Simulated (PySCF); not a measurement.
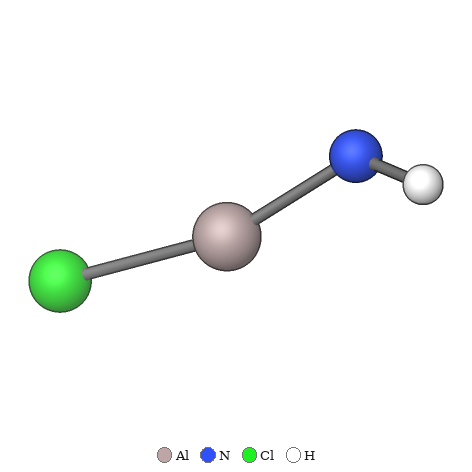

The computed structure is the end point of a PBE0-D4/def2-TZVP optimisation. No frequency run is at hand to confirm it as a minimum. Level of theory: RHF-CCSD(T), frozen core/def2-TZVPP, density fitting (PySCF 2.14.0).

> Estimate the T1 diagnostic.

0.021.

The CCSD(T)/def2-TZVPP run behind this (4 atoms in its input) took 45 s of wall time on 4 threads of Arm Neoverse V2. The host was shared, so the time is rough.
